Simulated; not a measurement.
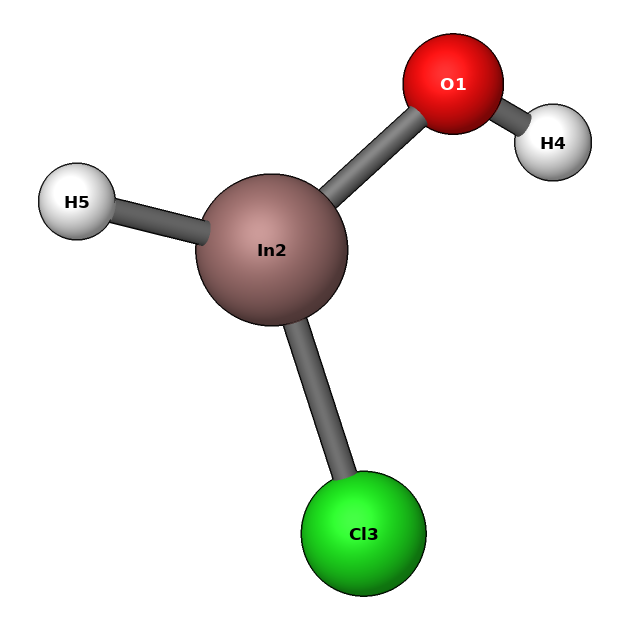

The questions are on Mulliken charges. The geometry was computed by an optimisation with PBE0-D4/def2-TZVP. No frequency run is at hand to confirm it as a minimum. Level of theory: RKS PBE0-D4/def2-TZVP, core potentials on In.

Q: Which atom carries the highest charge (most positive or least negative)?

A: In2 (0.77 e).

Q: And the lowest?

A: O1 (−0.65 e).

List the Mulliken charges.

```tsv
atom	value (e)
O1	−0.65
In2	0.77
Cl3	−0.41
H4	0.32
H5	−0.04
```

Mulliken values depend strongly on the basis set and can even reverse the polarity of a bond.

Cost: a run of the PBE0-D4/def2-TZVP relaxation behind this (5 atoms in its input) took 19 s (wall time) on 2 threads of Arm Neoverse V2. The host was shared, so the time is rough. The program was a development build.
